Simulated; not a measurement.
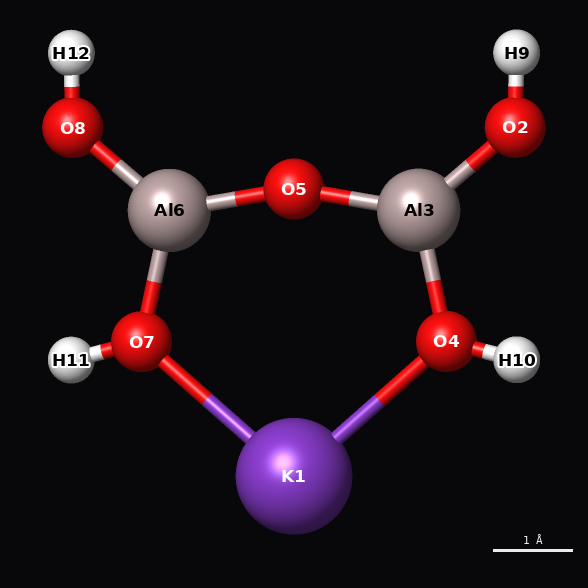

Orthographic view with a scale bar. Charge +1, singlet. The computed structure is the end point of a PBE0-D4/def2-TZVP optimisation.

Write Cartesian coordinates in Å in the frame of the picture: x to the right, y up, z towards the viewer, origin at the mean of the atomic positions.

```xyz
12
Al2H4KO5
K    0.00  -3.06   0.01
O    2.84   1.41   0.74
Al   1.60   0.35   0.42
O    1.95  -1.33   0.51
O    0.00   0.62   0.00
Al  -1.60   0.35  -0.42
O   -1.95  -1.34  -0.50
O   -2.84   1.41  -0.74
H    2.85   2.37   0.74
H    2.85  -1.57   0.75
H   -2.85  -1.57  -0.74
H   -2.85   2.36  -0.75
```

The PBE0-D4/def2-TZVP relaxation behind this (12 atoms in its input) took 41 s of wall time on one NVIDIA H100 GPU, with 2 threads (processor not recorded). The GPU was shared with other jobs. The program was a development build.
